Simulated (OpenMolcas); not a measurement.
# Two attempts at SnSe (SMILES [Se][Sn])

Aim: a single-point energy of SnSe at RI-MP2/cc-pVDZ-PP (Cholesky decomposition, core potential).

The results are computed with OpenMolcas 26.06.

6 further runs of the same task are left out: 2 that didn't finish, 4 set aside as unsound or not needed.

### 1 The system as given

SnSe has 2 atoms, charge 0, and is taken as a singlet. SMILES: `[Se][Sn]`. The shape comes from GFN2-xTB, which is rough for such elements, and wasn't checked as a minimum.

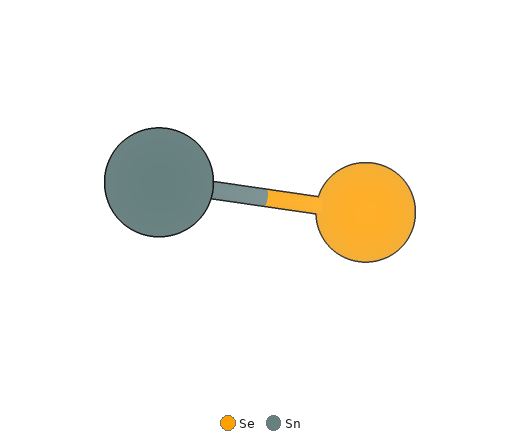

Viewed from a chosen angle; selenium orange, tin teal.

### 2 The input as first written

The input, geom.xyz:

```xyz
2

Se     0.000000     0.000000     0.000000
Sn     0.200000     0.000000     0.020000
```

The input, job.inp:

```
* SeSn RI-MP2
&GATEWAY
BasLib=$CurrDir
Coord=geom.xyz
Basis=cc-pVDZ-PP
Group=NoSym
&SEWARD
Low
&SCF
Iterations=98
PrOrbitals=1 1
&MBPT2
Frozen=8
```

The basis set cc-pVDZ-PP is read from a file made from the Basis Set Exchange's data (not shown).

Command:

```sh
$ export MOLCAS_MEM=1860
$ pymolcas job.inp > job.log
```

The log of the run:

```text
--- Start Module: gateway ---
[...]
--- Stop Module: gateway /rc=_RC_ALL_IS_WELL_ ---
[...]
      Basis functions           46
[...]
--- Start Module: scf ---
[...]
       Convergence after  13 Iterations
[...]
::    Total SCF energy                                236.1320416295
[...]
      Total spin, S                                     0.0000000000
[...]
      Total electronic charge=   46.000000
      Total            charge=   -0.000000
[...]
      Dipole Moment (debye):
      Origin of the operator (angstrom)=    0.1200    0.0000    0.0120
                   X=  4.5473E-01               Y= -5.0693E-07               Z=  4.9968E-02           Total=  4.5747E-01
      Quadrupole Moment (debye*angstrom):
[...]
--- Stop Module: scf /rc=_RC_ALL_IS_WELL_ ---
--- Start Module: mbpt2 ---
[...]
WARNING!
Default frozen orbitals as non valence orbitals is overwritten by user input.
Default values:   0
[...]
       Reference weight ( Cref**2 )         =        0.93000
::    Total MBPT2 energy                              236.0144036724
[...]
--- Stop Module: mbpt2 /rc=_RC_ALL_IS_WELL_ ---
[...]
```

Wall time 2.3 s (1 thread of Arm Neoverse V1, shared host); peak memory 0.099 GiB.

### 3 Diagnosis

The run finished; that doesn't make the result usable.

Cause: two atoms lie on top of or far too near each other. As the program read them, the closest atoms are 0.20 Å apart, against 2.34 Å in the sound input.

### 4 Try two

The input, geom.xyz:

```xyz
2

Se     0.000000     0.000000     0.000000
Sn     0.000000     0.000000     2.338340
```

The input, job.inp:

```
* SeSn RI-MP2
&gateway
baslib=$CurrDir
coord=geom.xyz
basis=cc-pVDZ-PP
group=NoSym
&seward
low
&scf
prorbitals=0
&mbpt2
frozen=8
```

The basis set cc-pVDZ-PP is read from a file made from the Basis Set Exchange's data (not shown).

Command:

```sh
$ export MOLCAS_MEM=1860
$ pymolcas job.inp > job.log
```

The log of the run:

```text
--- Start Module: gateway ---
[...]
--- Stop Module: gateway /rc=_RC_ALL_IS_WELL_ ---
[...]
      Basis functions           46
[...]
--- Start Module: scf ---
[...]
       Convergence after  11 Iterations
[...]
::    Total SCF energy                               -585.2582624621
[...]
      Total spin, S                                     0.0000000000
[...]
      Total electronic charge=   46.000000
      Total            charge=   -0.000000
[...]
      Dipole Moment (debye):
      Origin of the operator (angstrom)=    0.0000    0.0000    1.4031
                   X=  1.6569E-15               Y=  1.6657E-15               Z=  3.8520E+00           Total=  3.8520E+00
      Quadrupole Moment (debye*angstrom):
[...]
--- Stop Module: scf /rc=_RC_ALL_IS_WELL_ ---
--- Start Module: mbpt2 ---
[...]
WARNING!
Default frozen orbitals as non valence orbitals is overwritten by user input.
Default values:   0
[...]
       Reference weight ( Cref**2 )         =        0.88443
::    Total MBPT2 energy                             -585.4725976293
[...]
--- Stop Module: mbpt2 /rc=_RC_ALL_IS_WELL_ ---
[...]
```

Wall time 2.2 s (1 thread of Arm Neoverse V1, shared host); peak memory 0.099 GiB.

### 5 What came out

Level: RI-MP2/cc-pVDZ-PP (Cholesky decomposition, core potential).

```
                                   quantity          value
                               total energy  -585.47260 Eh
         dipole moment (mean-field density)         3.85 D
        HOMO energy (Hartree–Fock orbitals)       -8.96 eV
        LUMO energy (Hartree–Fock orbitals)        0.10 eV
      HOMO–LUMO gap (Hartree–Fock orbitals)        9.06 eV
correlation energy (8 core orbitals frozen)     -214.3 mEh
```

**Reading.** The first attempt's energy was +22353.800 eV off this one.
